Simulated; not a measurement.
**Single-point calculation, with input and output: Ge (part 1 of 2)**

Ge (P6₃/mmc, 4 atoms in the cell), computed with DFT, r2SCAN with spin-orbit coupling, plane waves, PAW.

The structure was built on a prototype by a generator. The geometry comes from this level: r2SCAN (a point of a series of strains). It belongs to a series of runs on one base structure; here: uniaxial_z strain -3.0%. Figures and captions count atoms from 1; the log counts them from 0 in places.

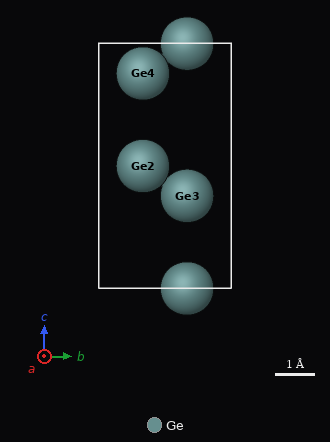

The structure as given in the input (spheres-only view of the cell of the calculation, along the a axis; atoms are numbered from 1 in the order of the input).

Input
```yaml
crystal:
  lattice:
    - [3.9976152111, 0.0, 0.0]
    - [-1.9988076055, 3.4620363274, 0.0]
    - [0.0, 0.0, 6.3950349299]
  atoms:
    - { symbol: Ge, position: [0.3333333333, 0.6666666667, -0.001612699] }
    - { symbol: Ge, position: [0.6666666667, 0.3333333333, 0.498387301] }
    - { symbol: Ge, position: [0.3333333333, 0.6666666667, 0.376612699] }
    - { symbol: Ge, position: [0.6666666667, 0.3333333333, 0.876612699] }
kpoints:
  mp_grid: { grid: [12, 12, 4] }
  band_path:
    path:
      - [0.0, 0.0, 0.0]
      - [0.5, 0.0, 0.0]
      - [0.3333333333, 0.3333333333, 0.0]
      - [0.0, 0.0, 0.5]
      - [0.5, 0.0, 0.5]
      - [0.3333333333, 0.3333333333, 0.5]
      - [-0.001953, 0.000977, 0.203776]
    npoints: 1
hamiltonian:
  xc: r2scan
scf:
  occupations: { method: fermi_dirac, width: 0.02 }
  n_extra_bands: 10
magnetization:
  noncollinear: true
  spin_orbit: true
output:
  forces: true
  stress: true
  eigenvalues: true
  write_density: true
  write_potential: true
  elf: true
  volumetric_format: npy
```

Hardware: 1 × NVIDIA H100 80GB HBM3, 2 threads of AMD EPYC (Zen 3), 288 GiB of memory available, shared host.

What the program printed
```
scf.n_extra_bands = 10 over 56 filled bands (N_el = 56.0): the run solves 66 bands
Engine: dft, x86_64-unknown-linux-gnu
Pseudopotentials: kind: paw_fr
Pseudopotential: Ge, paw_fr, valence charge 14, recommended cutoff 500 eV (meta_gga), Ge.paw#standard-fr
Functional definition: r2SCAN
  parameter k0 = 0.174
  parameter k1 = 0.065
  parameter a1 = 4.9479
  exchange = r2scan_x(k0 = k0, k1 = k1, a1 = a1)
  correlation = r2scan_c
non-collinear run that drives no moment, with spin-orbit: no starting moment large enough to seed its density (crystal.atoms[].spin), no starting occupations that ask for one, no magnetisation constraint and no magnetic field, so the semilocal B_xc is pinned to zero
Crystal: 4 atoms, lattice volume = 88.507 Å³
Basis set: ecut = 500 eV, 2297 PW (Γ), exchange–correlation on 120×120×192 points (64 copies of the dense FFT grid, shifted against one another)
Bands: 66, of which v1, the nominal top of the filled ones, is band 56 counted from 1 (55 counted from 0)
Symmetry: 24 space group operations + 24 with time reversal
Magnetic group: BNS 194.264 (UNI 1494), of the structure as read, at distance tolerance 4.5e-5 Å
k-points: 57 of 576
Projection manifold: j_resolved (fully-relativistic pseudo-atomic orbitals)
Non-local potential: Ge, projectors of the file, l = 0: 2, l = 1: 4, l = 2: 6, l = 3: 2
PAW form: soft (Blöchl's): semilocal exchange-correlation on the pseudo side does not see the compensation charge
PAW frozen core: Ge, regenerated for the run's functional (the file was generated under x = pbe(κ = 0.804, μ = 0.2195149727645171), c = pbe(β = 0.06672455060314922))
PAW one-centre angular grid: Ge, 590 points (default); XC on 269 of its mesh's 2687 points in the sphere
Initial density: superposition of atomic densities (chi_scale 0.1, normalization cell)
Initial wavefunctions: pseudopotential atomic-orbital guess
Functional: x = r2scan, c = r2scan; τ floored in thin density (d = 2e-4 eV/Å³)
iter 1 solved again at ethr=1.75e-3 eV; its pass at ethr=3.10e-3 eV (dr2=9.80e-1 eV) is discarded
SCF iter   1: F=—  HF=-17200.447881 eV  |F-HF|=—  |Δ(HF+E_count)|=         —  Δρ=3.74e-2  dr2=9.83e-1  dr2_τ=2.99e-3  dr2_m=0.00e0 (ungated)  ethr=1.75e-3  |M|=0.00e0 ∫|m|=0.00e0 μB  |m|>n=0.0e0 m-floor=0.0e0 τ_xc=0.0e0  β_m=0.30  ⟨swp⟩=1.1  Hψ=10195  notcnv=0
preconditioner: auto → Resta (q_TF=auto, 2.528 Å⁻¹)  ε∞=2.6  [insulator: Δε(μ)=0.101 eV  Ē_g=23.125 eV  σ=0.020 eV  W_gap=0.50  n_scr=22 (ndim 8)  ℏωp=29.5 eV  f_vac=0.006  D(μ)=0.10/eV (n_scr^D=0)  ε∞_Penn≈2.6]
spin=Noncollinear: Resta preconditioning applied to the charge; magnetization (m_x, m_y, m_z) channels mix plain (no charge-response kernel on spin).
SCF iter   2: F=—  HF=-17200.492463 eV  |F-HF|=—  |Δ(HF+E_count)|=   4.46e-2  Δρ=2.84e-2  dr2=5.75e-1  dr2_τ=7.89e-4  dr2_m=0.00e0 (ungated)  ethr=1.75e-3  |M|=0.00e0 ∫|m|=0.00e0 μB  |m|>n=0.0e0 m-floor=0.0e0 τ_xc=0.0e0  β_m=0.65  ⟨swp⟩=1.2  Hψ=1892  notcnv=0
SCF iter   3: F=—  HF=-17200.579933 eV  |F-HF|=—  |Δ(HF+E_count)|=   8.75e-2  Δρ=2.09e-3  dr2=7.14e-3  dr2_τ=2.28e-5  dr2_m=0.00e0 (ungated)  ethr=1.03e-3  |M|=0.00e0 ∫|m|=0.00e0 μB  |m|>n=0.0e0 m-floor=0.0e0 τ_xc=0.0e0  β_m=0.58  ⟨swp⟩=2.6  Hψ=2240  notcnv=0
SCF iter   4: F=—  HF=-17200.579135 eV  |F-HF|=—  |Δ(HF+E_count)|=   7.97e-4  Δρ=1.59e-3  dr2=2.19e-3  dr2_τ=3.44e-6  dr2_m=0.00e0 (ungated)  ethr=1.28e-5  |M|=0.00e0 ∫|m|=0.00e0 μB  |m|>n=0.0e0 m-floor=0.0e0 τ_xc=0.0e0  β_m=0.79  ⟨swp⟩=2.0  Hψ=3765  notcnv=0
SCF iter   5: F=—  HF=-17200.580403 eV  |F-HF|=—  |Δ(HF+E_count)|=   1.27e-3  Δρ=3.60e-4  dr2=1.08e-4  dr2_τ=8.45e-7  dr2_m=0.00e0 (ungated)  ethr=3.90e-6  |M|=0.00e0 ∫|m|=0.00e0 μB  |m|>n=0.0e0 m-floor=0.0e0 τ_xc=0.0e0  β_m=0.80  ⟨swp⟩=3.0  Hψ=3762  notcnv=0
SCF iter   6: F=—  HF=-17200.580125 eV  |F-HF|=—  |Δ(HF+E_count)|=   2.78e-4  Δρ=7.36e-5  dr2=4.23e-6  dr2_τ=2.82e-8  dr2_m=0.00e0 (ungated)  ethr=1.93e-7  |M|=0.00e0 ∫|m|=0.00e0 μB  |m|>n=0.0e0 m-floor=0.0e0 τ_xc=0.0e0  β_m=0.90  ⟨swp⟩=2.0  Hψ=3478  notcnv=0
SCF iter   7: F=—  HF=-17200.580221 eV  |F-HF|=—  |Δ(HF+E_count)|=   9.56e-5  Δρ=1.62e-5  dr2=2.65e-7  dr2_τ=1.08e-9  dr2_m=0.00e0 (ungated)  ethr=7.55e-9  |M|=0.00e0 ∫|m|=0.00e0 μB  |m|>n=0.0e0 m-floor=0.0e0 τ_xc=0.0e0  β_m=0.95  ⟨swp⟩=2.0  Hψ=2338  notcnv=0
SCF iter   8: F=-17200.580221 eV  HF=-17200.580221 eV  |F-HF|=1.34e-9  |Δ(HF+E_count)|=   6.41e-8  Δρ=2.01e-6  dr2=2.99e-9  dr2_τ=7.10e-12  dr2_m=0.00e0 (ungated)  ethr=1.79e-10  |M|=0.00e0 ∫|m|=0.00e0 μB  |m|>n=0.0e0 m-floor=0.0e0 τ_xc=0.0e0  ⟨swp⟩=11.0  Hψ=14914  notcnv=0
SCF 1 converged in 8 iterations: F = -17200.580221 eV  dr2 = 2.99e-9
  greatest PAW one-centre occupation: 0.997 electrons in one spin orbital (limit 2), on the Ge atom at site 3 (counted from 0), in its partial waves of l = 2
```

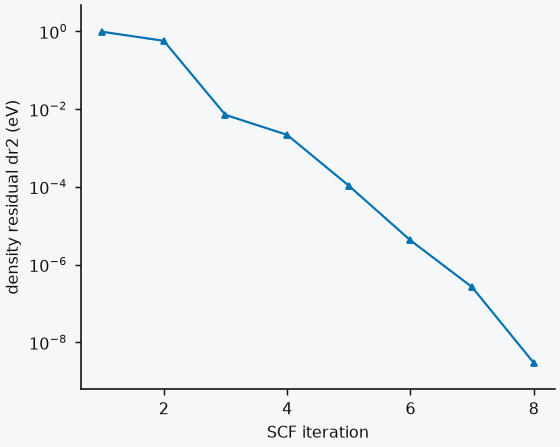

Convergence of the self-consistent field: density residual dr2 against the SCF iteration. The residual falls at every step.

```
NSCF: frozen V_eff on 7 k-points
SCF converged after 8 iterations
Magnetization: |M| = 0.0000 μB,  M = (+0.0000, +0.0000, +0.0000) μB
Absolute magnetization: 0.0000 μB (∫|m|)
  site 0: m = (+0.0000, +0.0000, +0.0000) μB, |m| = 0.0000 μB  (R = 1.00 Å)
  site 1: m = (+0.0000, +0.0000, +0.0000) μB, |m| = 0.0000 μB  (R = 1.00 Å)
  site 2: m = (+0.0000, +0.0000, +0.0000) μB, |m| = 0.0000 μB  (R = 1.00 Å)
  site 3: m = (+0.0000, +0.0000, +0.0000) μB, |m| = 0.0000 μB  (R = 1.00 Å)
Free energy (F): -17200.580221 eV
Harris-Foulkes:  -17200.580221 eV  (|F-HF|=1.34e-9)
Internal energy: -17200.580077 eV  (E = F + TS)
E sigma→0 (E₀):  -17200.580149 eV
Entropy (-TS):   -0.000144 eV (-0.036 meV/atom)
Fermi energy:    8.854777 eV
--- Per-component energies (eV) ---
  E_band       = -620.266006
  E_kinetic    = 445.995969
  E_local      = -9840.995050  (includes V_loc(G=0)·N_el)
  E_nonlocal   = 1681.569869
  E_hartree    = 4327.535335
  E_xc         = -277.351564
  E_vxc        = -272.901385  (∫ρ·V_xc dr)
  E_paw        = -8126.962676  (= ΣΔE_a)
  E_vpaw       = -1304.284565  (= ΣTr[D̂ρ^β])
  E_aug_tail   = 0.000078  (compensation charges beyond the density's cutoff)
  E_vtau       = 15.274998  (kinetic-family band-sum trace: ∫τ·v_τ [+ j·A + Jᵃ·Aᵃ] dr)
  E_ewald      = -5406.089638
  E_core_change = -4.282399  (= ΣΔE_core)
  E_smearing   = -0.000144  (= −TS)
  E_closure    = 0.000000  (closes the sum)
  Σ components = -17200.580221   (vs F -17200.580221, Δ=0.00e0)
--- Forces (eV/Å), atoms counted from 1 ---
  atom   1  Ge     0.00000000    -0.00000000    -0.00059831
  atom   2  Ge    -0.00000000    -0.00000000    -0.00059831
  atom   3  Ge    -0.00000000    -0.00000000     0.00059831
  atom   4  Ge     0.00000000     0.00000000     0.00059831
  max |Σ_I F_I| component: 4.63e-17 eV/Å
--- Stress (GPa, compression-positive) ---
        0.743158      -0.000000       0.000000
        0.000000       0.743158       0.000000
        0.000000       0.000000       5.900265
  P = ⅓ Tr σ = 2.4622 GPa (24.622 kbar)
--- Band table (eV; the first three rows and the last of 57) ---
  k-point 0: bands = ["-17.0331", "-17.0331", "-17.0253", "-17.0253", "-17.0181", "-17.0181", "-16.9950", "-16.9950", "-16.9780", "-16.9780", "-16.9566", "-16.9566", "-16.9559", "-16.9559", "-16.9368", "-16.9368", "-16.5235", "-16.5235", "-16.4594", "-16.4594", "-16.4510", "-16.4510", "-16.3938", "-16.3938", "-16.3777", "-16.3777", "-16.3728", "-16.3728", "-16.3168", "-16.3168", "-16.3135", "-16.3135", "-16.2904", "-16.2904", "-16.2861", "-16.2861", "-16.2714", "-16.2714", "-16.2554", "-16.2554", "-4.8080", "-4.8080", "-2.4107", "-2.4107", "0.7496", "0.7496", "6.8503", "6.8503", "7.0289", "7.0289", "8.5776", "8.5776", "8.6441", "8.6441", "8.8619", "8.8619", "8.9127", "8.9127", "9.5391", "9.5391", "10.9535", "10.9535", "11.0860", "11.0860", "11.9472", "11.9472"]
  k-point 1: bands = ["-17.0310", "-17.0310", "-17.0219", "-17.0219", "-17.0204", "-17.0204", "-17.0023", "-17.0023", "-16.9712", "-16.9712", "-16.9574", "-16.9574", "-16.9535", "-16.9535", "-16.9396", "-16.9396", "-16.5199", "-16.5199", "-16.4856", "-16.4856", "-16.4225", "-16.4225", "-16.3916", "-16.3916", "-16.3803", "-16.3803", "-16.3775", "-16.3775", "-16.3146", "-16.3146", "-16.3099", "-16.3099", "-16.2936", "-16.2936", "-16.2936", "-16.2936", "-16.2669", "-16.2669", "-16.2570", "-16.2570", "-4.5942", "-4.5942", "-3.0464", "-3.0464", "1.8048", "1.8048", "6.4910", "6.4910", "7.0393", "7.0393", "7.2196", "7.2196", "8.2864", "8.2864", "8.4799", "8.4799", "8.8748", "8.8748", "10.3752", "10.3752", "11.3834", "11.3834", "11.5005", "11.5005", "12.6538", "12.6538"]
  k-point 2: bands = ["-17.0259", "-17.0259", "-17.0259", "-17.0259", "-17.0133", "-17.0133", "-17.0133", "-17.0133", "-16.9625", "-16.9625", "-16.9625", "-16.9625", "-16.9464", "-16.9464", "-16.9464", "-16.9464", "-16.5077", "-16.5077", "-16.5077", "-16.5077", "-16.3946", "-16.3946", "-16.3946", "-16.3946", "-16.3862", "-16.3862", "-16.3862", "-16.3862", "-16.3060", "-16.3060", "-16.3060", "-16.3060", "-16.3015", "-16.3015", "-16.3015", "-16.3015", "-16.2611", "-16.2611", "-16.2611", "-16.2611", "-3.9713", "-3.9713", "-3.9713", "-3.9713", "3.9549", "3.9549", "3.9549", "3.9549", "7.5689", "7.5689", "7.5689", "7.5689", "7.7546", "7.7546", "7.7546", "7.7546", "9.5426", "9.5426", "9.5426", "9.5426", "12.2019", "12.2019", "12.2019", "12.2019", "12.3179", "12.3179"]
  k-point 56: bands = ["-17.0348", "-17.0348", "-17.0238", "-17.0238", "-17.0134", "-17.0134", "-16.9968", "-16.9968", "-16.9797", "-16.9797", "-16.9668", "-16.9668", "-16.9502", "-16.9502", "-16.9279", "-16.9279", "-16.4794", "-16.4794", "-16.4454", "-16.4454", "-16.4298", "-16.4298", "-16.4245", "-16.4245", "-16.4026", "-16.4026", "-16.3693", "-16.3693", "-16.3547", "-16.3547", "-16.3465", "-16.3465", "-16.2767", "-16.2767", "-16.2686", "-16.2686", "-16.2477", "-16.2477", "-16.2395", "-16.2395", "-1.5011", "-1.5011", "-1.4889", "-1.4889", "0.1590", "0.1590", "0.1895", "0.1895", "4.1293", "4.1293", "4.1539", "4.1539", "6.6692", "6.6692", "6.7062", "6.7062", "10.5091", "10.5091", "10.5422", "10.5422", "13.3898", "13.3898", "13.4574", "13.4574", "14.6721", "14.6721"]
```

The run behind this (4 atoms in its input) took 5.3 s on one NVIDIA H100 GPU, with 2 threads of AMD EPYC 7R13 (Zen 3). The machine was shared with other jobs. The program was a development build.
